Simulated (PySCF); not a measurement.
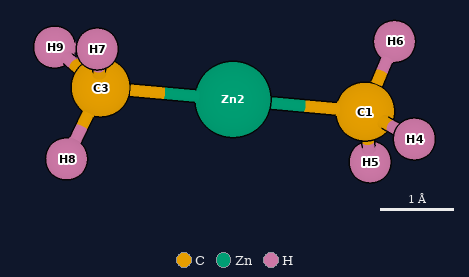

Fig. 1: The structure (ball-and-stick view, seen at a tilt; atoms are numbered from 1 in the order of the input). Sticks mark near contacts. Bond lengths as drawn: C–H 1.10 Å and C–Zn 1.94 Å.

Run report: C$_{2}$H$_{6}$Zn, reaction-energy calculation

System: C$_{2}$H$_{6}$Zn.
Method: PBE0-D3(BJ)/def2-TZVPD reaction energy of separated species, gas phase (PySCF 2.14.0).

The geometry comes from this level: PBE0-D3(BJ)/def2-SVPD.

## Input
```
{"job": {"kind": "react", "xc": "PBE0", "basis": "def2-TZVPD", "disp": "d3bj"}, "charge": 0, "multiplicity": 1}
-1 CH4OZn charge 0 multiplicity 1
C     -0.062850     1.060220    -0.647520
Zn     0.064270    -0.627720     0.263990
O      0.219590    -2.258630     0.983830
H      0.384120     1.871550    -0.054270
H     -1.110260     1.328970    -0.849100
H      0.464490     1.023760    -1.612630
H      0.040630    -2.398170     1.915720

-1 CH4 charge 0 multiplicity 1
C     -0.005740     0.000170    -0.000780
H      0.148240     0.889480    -0.624310
H      0.908840    -0.211240     0.566870
H     -0.245590    -0.858000    -0.640630
H     -0.834480     0.180460     0.694980

+1 C2H6Zn charge 0 multiplicity 1
C      1.893560     0.351940     0.255480
Zn    -0.000480     0.000660     0.002610
C     -1.893650    -0.351710    -0.255280
H      2.333140    -0.307500     1.020780
H      2.465260     0.195540    -0.673200
H      2.077810     1.389160     0.577940
H     -2.436540    -0.390670     0.702620
H     -2.064570    -1.314320    -0.763120
H     -2.374690     0.427280    -0.868070

+1 H2O charge 0 multiplicity 1
O      0.000670     0.389170     0.013430
H     -0.763220    -0.193260    -0.006730
H      0.762570    -0.195870    -0.006710
```

The first line tells a small driver script what to run in PySCF; the rest is the geometry in Å.

Run on 1 CPU thread, shared host.

Launch command:
```bash
OMP_NUM_THREADS=1 python <driver script> task.json out
```

## The program's output
```
species 1 (CH4OZn)
coarse grid: 27688 points
cycle   1  E = -1894.6027036295  dE = -2.101e-01  |g| = 1.263e+00  |ddm| = 2.632e+00
cycle   2  E = -1893.7095847871  dE =  8.931e-01  |g| = 2.741e+00  |ddm| = 3.133e+00
cycle   3  E = -1894.8000953524  dE = -1.091e+00  |g| = 3.042e-01  |ddm| = 2.127e+00
cycle   4  E = -1894.8145078731  dE = -1.441e-02  |g| = 1.834e-01  |ddm| = 3.788e-01
cycle   5  E = -1894.8189374452  dE = -4.430e-03  |g| = 3.574e-02  |ddm| = 9.707e-02
cycle   6  E = -1894.8191658730  dE = -2.284e-04  |g| = 1.225e-02  |ddm| = 3.258e-02
cycle   7  E = -1894.8191903990  dE = -2.453e-05  |g| = 1.539e-03  |ddm| = 8.800e-03
cycle   8  E = -1894.8191908171  dE = -4.181e-07  |g| = 2.103e-04  |ddm| = 1.811e-03
final grid: 56944 points
cycle   9  E = -1894.8191811863  dE = -2.572e-08  |g| = 3.354e-04  |ddm| = 3.225e-03
cycle  10  E = -1894.8191811528  dE =  3.346e-08  |g| = 6.718e-04  |ddm| = 5.499e-04
cycle  11  E = -1894.8191811995  dE = -4.669e-08  |g| = 2.482e-05  |ddm| = 3.359e-04
cycle  12  E = -1894.8191811996  dE = -8.868e-11  |g| = 1.183e-05  |ddm| = 2.479e-05
converged SCF energy = -1894.8191811996

species 2 (CH4)
coarse grid: 3568 points
cycle   1  E = -40.4583343230  dE = -2.007e-01  |g| = 2.716e-01  |ddm| = 1.412e+00
cycle   2  E = -40.4546927333  dE =  3.642e-03  |g| = 2.993e-01  |ddm| = 3.087e-01
cycle   3  E = -40.4775059252  dE = -2.281e-02  |g| = 2.106e-03  |ddm| = 1.507e-01
cycle   4  E = -40.4775067450  dE = -8.198e-07  |g| = 2.123e-04  |ddm| = 2.685e-03
final grid: 32696 points
cycle   5  E = -40.4741147853  dE = -1.461e-05  |g| = 4.534e-03  |ddm| = 6.762e-02
cycle   6  E = -40.4741137374  dE =  1.048e-06  |g| = 4.947e-03  |ddm| = 6.547e-03
cycle   7  E = -40.4741196857  dE = -5.948e-06  |g| = 3.865e-05  |ddm| = 2.508e-03
cycle   8  E = -40.4741196861  dE = -4.276e-10  |g| = 6.060e-06  |ddm| = 9.862e-05
converged SCF energy = -40.4741196861

species 3 (C2H6Zn)
coarse grid: 32632 points
cycle   1  E = -1858.7649226485  dE = -3.807e-01  |g| = 1.022e+00  |ddm| = 2.976e+00
cycle   2  E = -1858.5727304367  dE =  1.922e-01  |g| = 1.888e+00  |ddm| = 2.415e+00
cycle   3  E = -1858.8834593002  dE = -3.107e-01  |g| = 1.308e-01  |ddm| = 1.292e+00
cycle   4  E = -1858.8874835254  dE = -4.024e-03  |g| = 3.875e-02  |ddm| = 1.498e-01
cycle   5  E = -1858.8877370832  dE = -2.536e-04  |g| = 7.245e-03  |ddm| = 4.007e-02
cycle   6  E = -1858.8877428773  dE = -5.794e-06  |g| = 5.980e-04  |ddm| = 8.199e-03
final grid: 67688 points
cycle   7  E = -1858.8877236809  dE = -4.643e-08  |g| = 7.654e-04  |ddm| = 7.784e-03
cycle   8  E = -1858.8877235640  dE =  1.169e-07  |g| = 1.584e-03  |ddm| = 1.582e-03
cycle   9  E = -1858.8877237615  dE = -1.975e-07  |g| = 1.234e-04  |ddm| = 7.732e-04
cycle  10  E = -1858.8877237657  dE = -4.236e-09  |g| = 2.156e-05  |ddm| = 1.487e-04
cycle  11  E = -1858.8877237659  dE = -1.132e-10  |g| = 1.749e-06  |ddm| = 2.187e-05
converged SCF energy = -1858.8877237659

species 4 (H2O)
coarse grid: 2328 points
cycle   1  E = -76.3044340195  dE = -5.297e-03  |g| = 6.571e-01  |ddm| = 9.011e-01
cycle   2  E = -76.1882136937  dE =  1.162e-01  |g| = 1.036e+00  |ddm| = 7.256e-01
cycle   3  E = -76.3820350278  dE = -1.938e-01  |g| = 3.132e-02  |ddm| = 4.396e-01
cycle   4  E = -76.3822173282  dE = -1.823e-04  |g| = 5.864e-03  |ddm| = 1.606e-02
cycle   5  E = -76.3822224672  dE = -5.139e-06  |g| = 7.850e-04  |ddm| = 2.507e-03
final grid: 21952 points
cycle   6  E = -76.3808944905  dE = -1.508e-05  |g| = 3.442e-03  |ddm| = 9.319e-03
cycle   7  E = -76.3808925332  dE =  1.957e-06  |g| = 4.743e-03  |ddm| = 3.314e-03
cycle   8  E = -76.3808962342  dE = -3.701e-06  |g| = 2.521e-04  |ddm| = 1.961e-03
cycle   9  E = -76.3808962449  dE = -1.063e-08  |g| = 2.400e-05  |ddm| = 1.101e-04
cycle  10  E = -76.3808962450  dE = -1.120e-10  |g| = 3.289e-06  |ddm| = 1.515e-05
converged SCF energy = -76.3808962450

Reaction energy = 15.159 kcal/mol
```

## Key numbers

- outcome: converged
- wall time: 12 s
- peak memory: 0.61 GiB

Hardware used: one thread of Arm Neoverse V1. The machine was shared with other jobs.
